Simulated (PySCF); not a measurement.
# C2H6BFO: core binding energies at several levels of theory

Aim: compute the core binding energies of C2H6BFO (`COCBF`) at several levels, and see how far they spread and what each costs.

Programs: PySCF 2.14.0, with density-fitted response routines of our own. Each step states its level of theory. These are calculated values for one molecule in the gas phase, unless marked as measured. Atoms count from 0, in the outputs and in this text.

## (1) The starting structure

11 atoms, charge 0, multiplicity 1; geometry from: GFN2-xTB. The atoms were then displaced at random by about 0.01 Å, so the start is not that level's minimum.

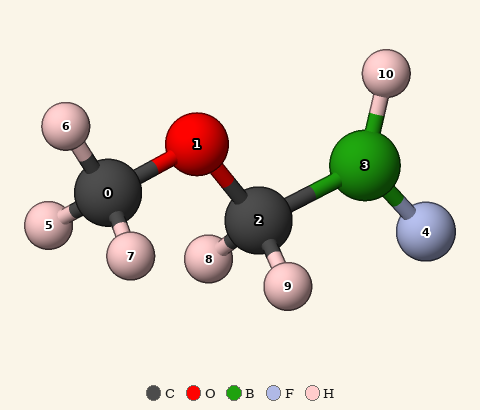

The starting geometry (carbon dark grey, oxygen red, boron green, fluorine light blue, hydrogen pink), atoms numbered; sticks join atoms by distance.

## (2) Geometry optimisation at PBE0-D3(BJ)/def2-SVP

Job settings and geometry (Å):

```
{"job": {"xc": "PBE0", "basis": "def2-SVP", "d3": "d3bj", "grid": 1, "shake": 0.01, "kind": "geom"}, "charge": 0, "multiplicity": 1}
C     -1.700230     0.309340     0.218630
O     -0.359350     0.621050     0.353050
C      0.461360    -0.303180    -0.320440
B      2.055060     0.034860    -0.167300
F      2.870330    -0.786570    -0.759880
H     -2.036730     0.379540    -0.839670
H     -2.250150     1.090090     0.780100
H     -1.945930    -0.653690     0.608060
H      0.211480    -0.335930    -1.363870
H      0.282670    -1.321850     0.080160
H      2.449610     0.940510     0.435430
```

The run is started by

```sh
$ OMP_NUM_THREADS=1 python probes_run.py task.json out
```

One launch serves the whole session: the jobs run in the order shown.

Log:

```text
step   0  E = -279.24358522  max force = 0.053653
step   1  E = -279.24934649  max force = 0.009981
step   2  E = -279.25020082  max force = 0.002964
step   3  E = -279.25030585  max force = 0.002829
step   4  E = -279.25041893  max force = 0.001820
step   5  E = -279.25045852  max force = 0.000398
step   6  E = -279.25048381  max force = 0.000904
step   7  E = -279.25049723  max force = 0.001877
step   8  E = -279.25036833  max force = 0.002972
step   9  E = -279.25048320  max force = 0.002161
step  10  E = -279.25047360  max force = 0.001238
step  11  E = -279.25049198  max force = 0.000687
step  12  E = -279.25050908  max force = 0.000474
step  13  E = -279.25052614  max force = 0.000332
step  14  E = -279.25053872  max force = 0.000164
optimisation converged
```

Wall time 40 s (1 thread of Arm Neoverse V1, shared host); peak memory 0.4 GiB.

The steps of the relaxation: (the energy doesn't fall at every step)

| step | energy from step 0 (eV) | largest force component (eV/Å) |
| --- | --- | --- |
| 0 | 0.0000 | 2.7589 |
| 1 | -0.1568 | 0.5132 |
| 2 | -0.1800 | 0.1524 |
| 3 | -0.1829 | 0.1455 |
| 4 | -0.1860 | 0.0936 |
| 5 | -0.1870 | 0.0205 |
| 6 | -0.1877 | 0.0465 |
| 7 | -0.1881 | 0.0965 |
| 8 | -0.1846 | 0.1528 |
| 9 | -0.1877 | 0.1111 |
| 10 | -0.1874 | 0.0637 |
| 11 | -0.1879 | 0.0353 |
| 12 | -0.1884 | 0.0244 |
| 13 | -0.1889 | 0.0171 |
| 14 | -0.1892 | 0.0084 |

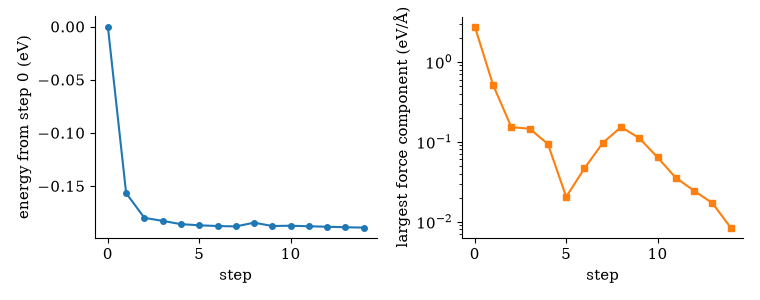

Energy and largest force along the relaxation.

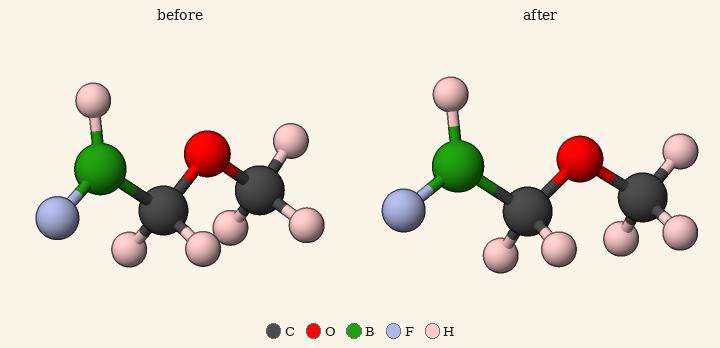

The geometry before (left) and after (right).

Distances of close pairs at the start and the end, largest changes first:

| bond | before (Å) | after (Å) | change (Å) |
| --- | --- | --- | --- |
| C2–B3 | 1.636 | 1.566 | -0.071 |
| B3–H10 | 1.157 | 1.209 | +0.052 |
| C2–H8 | 1.073 | 1.116 | +0.043 |
| C0–H7 | 1.067 | 1.109 | +0.042 |
| B3–F4 | 1.300 | 1.324 | +0.024 |
| O1–C2 | 1.408 | 1.393 | -0.014 |
| C0–H6 | 1.108 | 1.099 | -0.009 |
| C0–O1 | 1.383 | 1.391 | +0.008 |

The end geometry stands in the next job.

| at the end point | value |
| --- | --- |
| rotational constants (GHz, main isotopes) | 26.686, 2.051, 1.952 |
| dipole moment (D) | 1.65 |

## (3) Core-electron binding energies: SCAN, X2C

Job settings and geometry (Å):

```
{"job": {"kind": "xps"}, "charge": 0, "multiplicity": 1}
C     -1.701617     0.442991    -0.115287
O     -0.380367     0.628550     0.278316
C      0.490401    -0.337577    -0.221664
B      1.968115    -0.094197     0.235408
F      2.878257    -0.971743    -0.157623
H     -1.815849     0.479298    -1.217975
H     -2.305199     1.249276     0.324782
H     -2.105694    -0.529460     0.232353
H      0.480885    -0.371549    -1.337074
H      0.195640    -1.368445     0.086443
H      2.337984     0.836303     0.912555
```

Level: delta-SCF UKS SCAN, pcX-2 on the ionised atom, pcseg-1 elsewhere, spin-free X2C.

Log:

```text
ground state, core basis on atom 0 (C), 131 functions
  cycle   1  E = -279.72014354  |g| = 6.24e-01
  cycle   2  E = -279.57470486  |g| = 1.09e+00
  cycle   3  E = -279.79289074  |g| = 1.04e-01
  cycle   4  E = -279.79477382  |g| = 3.99e-02
  cycle   5  E = -279.79516116  |g| = 6.94e-03
  cycle   6  E = -279.79516979  |g| = 1.71e-03
  cycle   7  E = -279.79517097  |g| = 1.09e-03
  cycle   8  E = -279.79517062  |g| = 2.55e-04
  E(ground) = -279.79780996 Eh
hole in C 1s of atom 0
  cycle   1  E = -268.50715049  |g| = 1.50e+00
  cycle   2  E = -267.01463118  |g| = 2.22e+00
  cycle   3  E = -268.94268711  |g| = 5.23e-01
  cycle   4  E = -269.00663217  |g| = 3.69e-01
  cycle   5  E = -269.04921890  |g| = 1.07e-01
  cycle   6  E = -269.05305187  |g| = 3.33e-02
  cycle   7  E = -269.05352710  |g| = 1.20e-02
  cycle   8  E = -269.05358322  |g| = 6.12e-03
  cycle   9  E = -269.05360251  |g| = 2.67e-03
  cycle  10  E = -269.05360843  |g| = 1.25e-03
  cycle  11  E = -269.05361005  |g| = 2.32e-04
  E(ion) = -269.05513278 Eh   <S^2> = 0.7727   hole on atom = 1.000   binding energy = 292.323 eV
ground state, core basis on atom 1 (O), 131 functions
  cycle   1  E = -279.82344270  |g| = 9.33e-02
  cycle   2  E = -279.82330740  |g| = 3.54e-02
  cycle   3  E = -279.82314799  |g| = 4.72e-02
  cycle   4  E = -279.82354684  |g| = 4.57e-03
  cycle   5  E = -279.82355213  |g| = 5.18e-04
  cycle   6  E = -279.82355134  |g| = 1.83e-04
  E(ground) = -279.82527377 Eh
hole in O 1s of atom 1
  cycle   1  E = -259.21302836  |g| = 2.22e+00
  cycle   2  E = -258.68594977  |g| = 2.26e+00
  cycle   3  E = -259.96631444  |g| = 4.55e-01
  cycle   4  E = -260.00657802  |g| = 2.53e-01
  cycle   5  E = -260.02540970  |g| = 8.25e-02
  cycle   6  E = -260.02760506  |g| = 1.05e-02
  cycle   7  E = -260.02764179  |g| = 4.23e-03
  cycle   8  E = -260.02765067  |g| = 1.18e-03
  cycle   9  E = -260.02765096  |g| = 2.87e-04
  E(ion) = -260.02931522 Eh   <S^2> = 0.7618   hole on atom = 1.000   binding energy = 538.675 eV
ground state, core basis on atom 2 (C), 131 functions
  cycle   1  E = -279.79480224  |g| = 6.75e-02
  cycle   2  E = -279.79422091  |g| = 6.84e-02
  cycle   3  E = -279.79491617  |g| = 2.87e-02
  cycle   4  E = -279.79506531  |g| = 2.70e-03
  cycle   5  E = -279.79506727  |g| = 7.73e-04
  cycle   6  E = -279.79506796  |g| = 1.77e-04
  E(ground) = -279.79810144 Eh
hole in C 1s of atom 2
  cycle   1  E = -268.51364096  |g| = 1.50e+00
  cycle   2  E = -267.63700951  |g| = 1.98e+00
  cycle   3  E = -269.00379777  |g| = 4.08e-01
  cycle   4  E = -269.04155237  |g| = 2.69e-01
  cycle   5  E = -269.06521203  |g| = 6.73e-02
  cycle   6  E = -269.06651475  |g| = 2.38e-02
  cycle   7  E = -269.06674287  |g| = 9.01e-03
  cycle   8  E = -269.06677467  |g| = 4.87e-03
  cycle   9  E = -269.06678626  |g| = 1.61e-03
  cycle  10  E = -269.06678916  |g| = 6.46e-04
  cycle  11  E = -269.06678977  |g| = 1.16e-04
  E(ion) = -269.06809124 Eh   <S^2> = 0.7713   hole on atom = 1.000   binding energy = 291.978 eV
ground state, core basis on atom 3 (B), 131 functions
  cycle   1  E = -279.78970144  |g| = 5.25e-02
  cycle   2  E = -279.78953124  |g| = 4.48e-02
  cycle   3  E = -279.78979402  |g| = 2.48e-02
  cycle   4  E = -279.78988892  |g| = 4.48e-03
  cycle   5  E = -279.78989358  |g| = 6.00e-04
  cycle   6  E = -279.78989393  |g| = 2.72e-04
  E(ground) = -279.79469769 Eh
hole in B 1s of atom 3
  cycle   1  E = -272.12777735  |g| = 1.15e+00
  cycle   2  E = -270.27759383  |g| = 1.98e+00
  cycle   3  E = -272.27264354  |g| = 7.16e-01
  cycle   4  E = -272.47394446  |g| = 2.80e-01
  cycle   5  E = -272.46626042  |g| = 2.92e-01
  cycle   6  E = -272.51509940  |g| = 7.22e-02
  cycle   7  E = -272.46889588  |g| = 2.79e-01
  cycle   8  E = -272.50781746  |g| = 1.37e-01
  cycle   9  E = -272.51401781  |g| = 9.43e-02
  cycle  10  E = -272.51837163  |g| = 4.55e-02
  cycle  11  E = -272.51928394  |g| = 2.53e-02
  cycle  12  E = -272.51967888  |g| = 2.39e-03
  cycle  13  E = -272.51968098  |g| = 1.54e-03
  cycle  14  E = -272.51968172  |g| = 3.69e-04
  E(ion) = -272.52500699 Eh   <S^2> = 1.0920   hole on atom = 1.000   binding energy = 197.818 eV
ground state, core basis on atom 4 (F), 131 functions
  cycle   1  E = -279.83713336  |g| = 1.25e-01
  cycle   2  E = -279.83614864  |g| = 1.03e-01
  cycle   3  E = -279.83695406  |g| = 6.64e-02
  cycle   4  E = -279.83752962  |g| = 3.26e-03
  cycle   5  E = -279.83753194  |g| = 8.75e-04
  cycle   6  E = -279.83753175  |g| = 2.59e-04
  E(ground) = -279.84319392 Eh
hole in F 1s of atom 4
  cycle   1  E = -253.46971302  |g| = 2.58e+00
  cycle   2  E = -252.35605331  |g| = 2.38e+00
  cycle   3  E = -253.77105452  |g| = 1.14e+00
  cycle   4  E = -254.31861199  |g| = 2.75e-01
  cycle   5  E = -254.33689289  |g| = 1.63e-01
  cycle   6  E = -254.34837406  |g| = 3.76e-02
  cycle   7  E = -254.34912638  |g| = 7.90e-03
  cycle   8  E = -254.34915390  |g| = 3.02e-03
  cycle   9  E = -254.34915879  |g| = 7.46e-04
  cycle  10  E = -254.34915963  |g| = 2.65e-04
  E(ion) = -254.36173882 Eh   <S^2> = 0.7564   hole on atom = 1.000   binding energy = 693.386 eV
```

Wall time 21 s (1 thread of Arm Neoverse V1, shared host); peak memory 0.47 GiB.

Binding energies by hole, beside the orbital energy of the ground state; the difference holds orbital relaxation and, for a density functional, its self-interaction error:

| hole | stands for | environment | ΔSCF (eV) | −ε (eV) | ⟨S²⟩ |
| --- | --- | --- | --- | --- | --- |
| C1s on C0 | C0 | methyl carbon bonded to O | 292.32 | 274.8 | 0.773 |
| O1s on O1 | O1 | ether oxygen | 538.68 | 516.8 | 0.762 |
| C1s on C2 | C2 | sp3 CH2 bonded to B and O | 291.98 | 274.6 | 0.771 |
| B1s on B3 | B3 | boron bonded to C, F, H | 197.82 (doubtful) | 181.6 | 1.092 |
| F1s on F4 | F4 | fluorine bonded to B | 693.39 | 667.1 | 0.756 |

Doubtful: the ion did not converge, its hole moved, or its ⟨S²⟩ is well above 0.75.

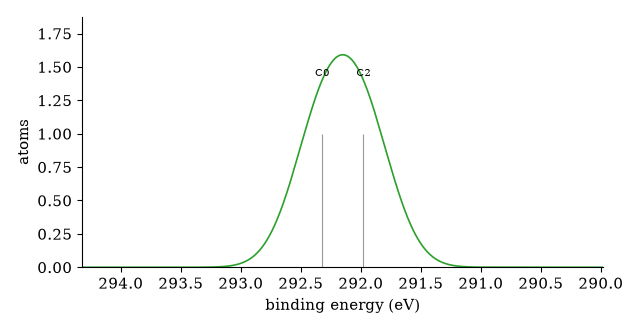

The C1s photoelectron lines, weighted by the number of atoms. Lines are broadened to a width of 0.60 eV (Gaussian).

## (4) Core holes by ΔSCF: B3LYP, X2C

Settings changed since step 3:

```diff
@@ -1,2 +1,2 @@
-{"job": {"kind": "xps"}, "charge": 0, "multiplicity": 1}
+{"job": {"kind": "xps", "xc": "B3LYP"}, "charge": 0, "multiplicity": 1}
 C     -1.701617     0.442991    -0.115287
```

Method: delta-SCF UKS B3LYP, pcX-2 on the ionised atom, pcseg-1 elsewhere, spin-free X2C.

Log:

```text
ground state, core basis on atom 0 (C), 131 functions
  cycle   1  E = -279.84078608  |g| = 6.19e-01
  cycle   2  E = -279.73514244  |g| = 9.96e-01
  cycle   3  E = -279.91209279  |g| = 6.42e-02
  cycle   4  E = -279.91274265  |g| = 2.85e-02
  cycle   5  E = -279.91292096  |g| = 6.28e-03
  cycle   6  E = -279.91292851  |g| = 2.20e-03
  cycle   7  E = -279.91293063  |g| = 4.58e-04
  E(ground) = -279.91302667 Eh
hole in C 1s of atom 0
  cycle   1  E = -268.62648396  |g| = 1.50e+00
  cycle   2  E = -267.95917709  |g| = 1.85e+00
  cycle   3  E = -269.12932222  |g| = 3.04e-01
  cycle   4  E = -269.16163796  |g| = 1.09e-01
  cycle   5  E = -269.16630917  |g| = 3.59e-02
  cycle   6  E = -269.16681580  |g| = 1.12e-02
  cycle   7  E = -269.16686549  |g| = 2.78e-03
  cycle   8  E = -269.16687142  |g| = 1.04e-03
  cycle   9  E = -269.16687244  |g| = 4.01e-04
  E(ion) = -269.16694934 Eh   <S^2> = 0.7611   hole on atom = 1.000   binding energy = 292.416 eV
ground state, core basis on atom 1 (O), 131 functions
  cycle   1  E = -279.94067615  |g| = 6.60e-02
  cycle   2  E = -279.94058532  |g| = 3.17e-02
  cycle   3  E = -279.94057743  |g| = 3.26e-02
  cycle   4  E = -279.94075029  |g| = 1.41e-03
  cycle   5  E = -279.94075039  |g| = 3.86e-04
  E(ground) = -279.94094766 Eh
hole in O 1s of atom 1
  cycle   1  E = -259.34350044  |g| = 2.24e+00
  cycle   2  E = -258.94186182  |g| = 2.21e+00
  cycle   3  E = -260.11818923  |g| = 3.45e-01
  cycle   4  E = -260.14711087  |g| = 1.27e-01
  cycle   5  E = -260.15154073  |g| = 4.99e-02
  cycle   6  E = -260.15232611  |g| = 6.00e-03
  cycle   7  E = -260.15234155  |g| = 2.04e-03
  cycle   8  E = -260.15234387  |g| = 4.54e-04
  E(ion) = -260.15246579 Eh   <S^2> = 0.7570   hole on atom = 1.000   binding energy = 538.472 eV
ground state, core basis on atom 2 (C), 131 functions
  cycle   1  E = -279.91269478  |g| = 5.12e-02
  cycle   2  E = -279.91245564  |g| = 4.86e-02
  cycle   3  E = -279.91283329  |g| = 1.68e-02
  cycle   4  E = -279.91288143  |g| = 3.55e-03
  cycle   5  E = -279.91288380  |g| = 2.37e-04
  E(ground) = -279.91297495 Eh
hole in C 1s of atom 2
  cycle   1  E = -268.63382924  |g| = 1.51e+00
  cycle   2  E = -267.98968380  |g| = 1.85e+00
  cycle   3  E = -269.13804163  |g| = 3.37e-01
  cycle   4  E = -269.16755952  |g| = 1.94e-01
  cycle   5  E = -269.18053075  |g| = 3.58e-02
  cycle   6  E = -269.18096727  |g| = 1.07e-02
  cycle   7  E = -269.18101765  |g| = 2.77e-03
  cycle   8  E = -269.18102248  |g| = 1.70e-03
  cycle   9  E = -269.18102367  |g| = 6.63e-04
  cycle  10  E = -269.18102398  |g| = 1.30e-04
  E(ion) = -269.18112267 Eh   <S^2> = 0.7606   hole on atom = 1.000   binding energy = 292.029 eV
ground state, core basis on atom 3 (B), 131 functions
  cycle   1  E = -279.91043810  |g| = 3.57e-02
  cycle   2  E = -279.91044539  |g| = 1.86e-02
  cycle   3  E = -279.91048741  |g| = 1.26e-02
  cycle   4  E = -279.91051204  |g| = 2.81e-03
  cycle   5  E = -279.91051489  |g| = 4.30e-04
  E(ground) = -279.91044618 Eh
hole in B 1s of atom 3
  cycle   1  E = -272.23410832  |g| = 1.16e+00
  cycle   2  E = -270.53501686  |g| = 1.90e+00
  cycle   3  E = -272.39984939  |g| = 6.91e-01
  cycle   4  E = -272.58601382  |g| = 2.50e-01
  cycle   5  E = -272.61549996  |g| = 1.17e-01
  cycle   6  E = -272.61999316  |g| = 5.65e-02
  cycle   7  E = -272.62128857  |g| = 2.35e-02
  cycle   8  E = -272.62152595  |g| = 1.79e-02
  cycle   9  E = -272.62175164  |g| = 1.14e-02
  cycle  10  E = -272.62197729  |g| = 5.22e-03
  cycle  11  E = -272.62199095  |g| = 9.38e-04
  cycle  12  E = -272.62199307  |g| = 1.10e-03
  cycle  13  E = -272.62199381  |g| = 4.62e-04
  E(ion) = -272.62195371 Eh   <S^2> = 0.8914   hole on atom = 1.000   binding energy = 198.330 eV
ground state, core basis on atom 4 (F), 131 functions
  cycle   1  E = -279.96193669  |g| = 8.45e-02
  cycle   2  E = -279.96172733  |g| = 5.31e-02
  cycle   3  E = -279.96189952  |g| = 3.93e-02
  cycle   4  E = -279.96210682  |g| = 2.33e-03
  cycle   5  E = -279.96210793  |g| = 4.70e-04
  E(ground) = -279.96187085 Eh
hole in F 1s of atom 4
  cycle   1  E = -253.60376453  |g| = 2.60e+00
  cycle   2  E = -253.58975208  |g| = 2.09e+00
  cycle   3  E = -254.43503300  |g| = 3.89e-01
  cycle   4  E = -254.44572490  |g| = 3.33e-01
  cycle   5  E = -254.49089602  |g| = 3.81e-02
  cycle   6  E = -254.49131683  |g| = 1.82e-02
  cycle   7  E = -254.49149590  |g| = 1.36e-03
  cycle   8  E = -254.49149869  |g| = 7.06e-04
  cycle   9  E = -254.49149951  |g| = 2.43e-04
  E(ion) = -254.49132521 Eh   <S^2> = 0.7543   hole on atom = 1.000   binding energy = 693.089 eV
```

It took 22 s on 1 thread of Arm Neoverse V1, shared host; peak memory 0.5 GiB.

Binding energies by hole, beside the orbital energy of the ground state; the difference holds orbital relaxation and, for a density functional, its self-interaction error:

| hole | stands for | environment | ΔSCF (eV) | −ε (eV) | ⟨S²⟩ |
| --- | --- | --- | --- | --- | --- |
| C1s on C0 | C0 | methyl carbon bonded to O | 292.42 | 278.2 | 0.761 |
| O1s on O1 | O1 | ether oxygen | 538.47 | 521.1 | 0.757 |
| C1s on C2 | C2 | sp3 CH2 bonded to B and O | 292.03 | 278.0 | 0.761 |
| B1s on B3 | B3 | boron bonded to C, F, H | 198.33 (doubtful) | 185.2 | 0.891 |
| F1s on F4 | F4 | fluorine bonded to B | 693.09 | 672.6 | 0.754 |

Doubtful: the ion did not converge, its hole moved, or its ⟨S²⟩ is well above 0.75.

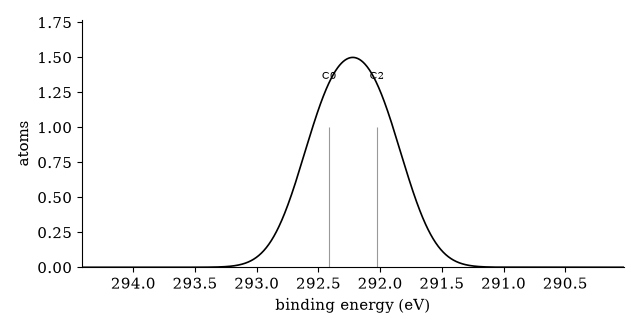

The C1s photoelectron lines, weighted by the number of atoms. Lines are broadened to a width of 0.60 eV (Gaussian).

[end of part 1 of 3]
